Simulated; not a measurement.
Single-point calculation, with input and output: CuIrS₂ (part 1 of 3)

System: CuIrS₂ (R-3m, 4 atoms in the cell).
Method: DFT r2SCAN, scalar-relativistic, plane waves, PAW, spin-polarised.

The structure was built on a prototype by a generator; it need not be a known phase. It belongs to a series of runs on one base structure; here: random orbitals: random, high filling. Figures and captions count atoms from 1; the log counts them from 0 in places.

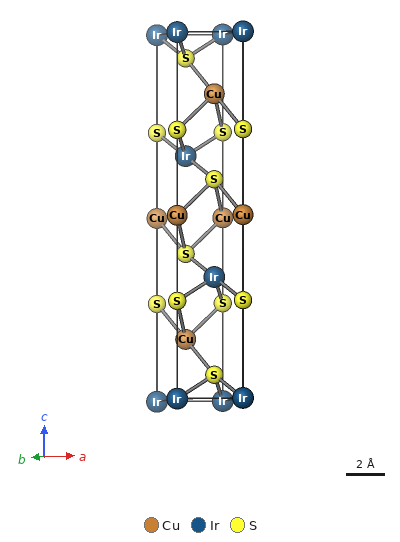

Figure 1. The structure as given in the input (ball-and-stick view of the cell 3 times as large as that of the calculation, set on its symmetry axes, seen at an oblique angle). Near neighbours in the crystal (not all of them lie inside the picture): Cu has 6 S at 2.88 Å; Ir has 6 S at 2.48 Å; S has 3 Cu at 2.88 Å and 3 Ir at 2.48 Å.

The input:
```yaml
crystal:
  lattice:
    - [1.81585092, 1.04838202, 6.59223176]
    - [-1.81585092, 1.04838202, 6.59223176]
    - [0.0, -2.09676403, 6.59223176]
  atoms:
    - { symbol: Cu, position: [0.5, 0.5, 0.5] }
    - { symbol: Ir, position: [0.0, 0.0, 0.0], spin: 4.0 }
    - { symbol: S, position: [0.2667, 0.2667, 0.2667] }
    - { symbol: S, position: [0.7333, 0.7333, 0.7333] }
basis:
  ecutwfc: 500
  ecutrho_ratio: 4
kpoints:
  mp_grid: { grid: [6, 6, 6] }
hamiltonian:
  xc: r2scan
  hubbard:
    sites:
      - { site: 1, l: d, u_eff: 0.0, starting_ns: [{ spin: up, occupation_matrix: s1up }, { spin: down, occupation_matrix: s1down }] }
    occupation_matrices:
      s1up:
        matrix:
          - [0.97, 0.0, 0.0, 0.0, 0.0]
          - [0.0, 0.97, 0.0, 0.0, 0.0]
          - [0.0, 0.0, 0.97, 0.0, 0.0]
          - [0.0, 0.0, 0.0, 0.97, 0.0]
          - [0.0, 0.0, 0.0, 0.0, 0.97]
      s1down:
        matrix:
          - [0.02604, -0.03923, 0.00302, -0.06413, 0.00604]
          - [-0.03923, 0.27502, -0.01962, 0.41686, -0.03923]
          - [0.00302, -0.01962, 0.02151, -0.03207, 0.00302]
          - [-0.06413, 0.41686, -0.03207, 0.7014, -0.06413]
          - [0.00604, -0.03923, 0.00302, -0.06413, 0.02604]
    ns_hold: { iters: 5 }
scf:
  occupations: { method: gaussian, width: 0.05 }
  lower_state_search: "off"
  max_iter: 150
output:
  forces: true
  stress: true
  eigenvalues: true
  populations: true
  hubbard: { sites: [{ site: 1, l: d }] }
  write_density: true
  write_potential: true
  elf: true
  volumetric_format: npy
magnetization:
  spin_polarized: true
```

Launch command:
```bash
dft run input.yaml --threads 4 --pin off --max-ram 6144MiB --backend cpu --events-out ev --progress --plain --runs-dir out
```

The program's output:
```
Warning: crystal.symmetry: narrowed to the stabiliser of the occupation matrices — unitary ops 12 → 2; lowered by the specified shell (site 1, l: d); largest admitted image defect 4.4e-16, smallest excluded 4.5e-1 — at a splitting's scale: the group the occupation matrices' own texture admits
basis.fft_grid_basis auto: the FFT boxes are laid along the combinations [[1, -1, 0], [0, 1, 0], [0, -1, 1]] of the cell's own vectors, 3.632, 6.918 and 3.632 Å long. The dense box has 27×54×27 points. Along the cell's own vectors, as sized, it would have 54×54×54, 4.00 times as many. Of the 12 symmetry operations that the crystal satisfies within crystal.symmetry.tolerance (time reversal apart; of a slab, those that keep its plane) the dense box along the cell's own vectors carries 12, and the one as laid loses 8 of those. basis.fft_grid_basis: typed keeps the cell's own vectors: state it where this run's energies or levels are differenced outside the engine with another run's, or held beside a run that keeps those vectors. Those combinations have planes normal to reciprocal vector 3, as the cell's own vectors have. Each planar average written beside output.write_density, output.write_potential has a row for each plane of the box: 27. The volumetric files lie along those combinations, not along the cell's own vectors: a cube or XSF file states them, and fields.json those of NumPy files.
Cu: projections on atomic orbitals take those of the free atom [Ne] 3s2 3p6 3d10 4s1, of charge +0.00 (hamiltonian.pseudopotentials.projection_atoms); the dataset's partial waves leave at most 2.0e-6 of an orbital's norm unspanned inside its sphere
Ir: projections on atomic orbitals take those of the free atom [Kr 4d10 4f14] 5s2 5p6 5d7 6s2, of charge +0.00 (hamiltonian.pseudopotentials.projection_atoms); the dataset's partial waves leave at most 8.4e-5 of an orbital's norm unspanned inside its sphere
S: projections on atomic orbitals take those of the free atom [Ne] 3s2 3p4, of charge +0.00 (hamiltonian.pseudopotentials.projection_atoms); the dataset's partial waves leave at most 1.6e-7 of an orbital's norm unspanned inside its sphere
Engine: dft, aarch64-unknown-linux-gnu
Pseudopotentials: kind: paw
Pseudopotential: Cu, paw, valence charge 19, recommended cutoff 500 eV (meta_gga), Cu.paw
Pseudopotential: Ir, paw, valence charge 17, recommended cutoff 500 eV (meta_gga), Ir.paw
Pseudopotential: S, paw, valence charge 6, recommended cutoff 500 eV (meta_gga), S.paw
Functional definition: r2SCAN
  parameter k0 = 0.174
  parameter k1 = 0.065
  parameter a1 = 4.9479
  exchange = r2scan_x(k0 = k0, k1 = k1, a1 = a1)
  correlation = r2scan_c
Crystal: 4 atoms, lattice volume = 75.298 Å³
Basis set: ecut = 500 eV, 1951 PW (Γ), FFT grids on a1−a2, a2, −a2+a3, exchange–correlation on 108×216×108 points (64 copies of the dense FFT grid, shifted against one another)
Bands: 32, of which v1, the nominal top of the filled ones, is band 24 counted from 1 (23 counted from 0)
Symmetry: 2 space group operations
k-points: 112 of 216
Non-local potential: Cu, projectors of the file, l = 0: 3, l = 1: 2, l = 2: 3, l = 3: 1
Non-local potential: Ir, projectors of the file, l = 0: 3, l = 1: 2, l = 2: 2, l = 3: 1
Non-local potential: S, projectors of the file, l = 0: 2, l = 1: 2, l = 2: 2
PAW form: soft (Blöchl's): semilocal exchange-correlation on the pseudo side does not see the compensation charge
PAW frozen core: Cu, regenerated for the run's functional (the file was generated under x = pbe(κ = 0.804, μ = 0.2195149727645171), c = pbe(β = 0.06672455060314922))
PAW frozen core: Ir, regenerated for the run's functional (the file was generated under x = pbe(κ = 0.804, μ = 0.2195149727645171), c = pbe(β = 0.06672455060314922))
PAW frozen core: S, regenerated for the run's functional (the file was generated under x = pbe(κ = 0.804, μ = 0.2195149727645171), c = pbe(β = 0.06672455060314922))
PAW one-centre angular grid: Cu, 590 points (default); XC on 160 Gauss nodes
PAW one-centre angular grid: Ir, 590 points (default); XC on 160 Gauss nodes
PAW one-centre angular grid: S, 302 points (default); XC on 160 Gauss nodes
Initial density: superposition of atomic densities (chi_scale 0.1, normalization cell, long waves kept (reshape's long-wave potential 0.26 eV rms))
Starting moments: Σ|m| = 4 μB on 1 of 4 sites
Initial wavefunctions: pseudopotential atomic-orbital guess
Functional: x = r2scan, c = r2scan; τ floored in thin density (d = 2e-4 eV/Å³)
```

Run time: the run behind this (4 atoms in its input) took 2 min of wall time on 4 threads of Arm Neoverse N1, with a peak memory of 1.1 GiB. The host was shared, so the time is rough. The program was a development build.
